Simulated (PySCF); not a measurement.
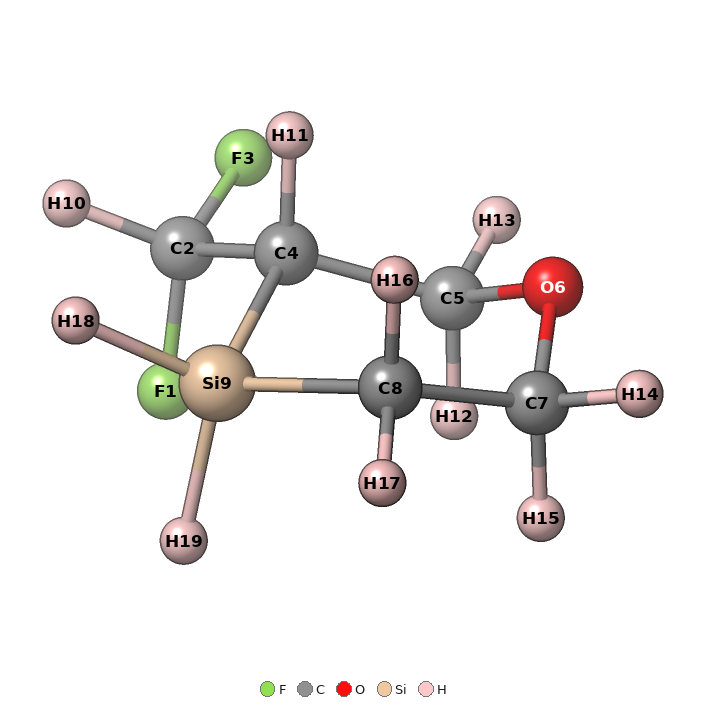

Atoms fade into the background with distance from the viewer. The geometry was computed by an optimisation with PBE0-D3(BJ)/def2-SVP. No frequency run is at hand to confirm it as a minimum.

Q: How is the 6-membered ring C4–C5–O6–C7–C8–Si9 puckered?

A: It is a chair (Cremer–Pople θ = 5°, folded into 0 to 90°). The Cremer–Pople amplitude Q is 0.60 Å.

Q: Give the torsion angles round the ring, beginning with the bond from its second to its third atom.

A: 74°, −72°, 56°, −42°, 43°, −58°.

Q: Are the substituents other than hydrogen axial or equatorial?

A: C2 on C4 is equatorial.

Timing: the PBE0-D3(BJ)/def2-SVP geometry optimisation behind this (19 atoms in its input) took 7.5 min of wall time on one thread of Intel Xeon at 2.5 GHz, with a peak memory of 0.77 GiB. The host was shared with other jobs.
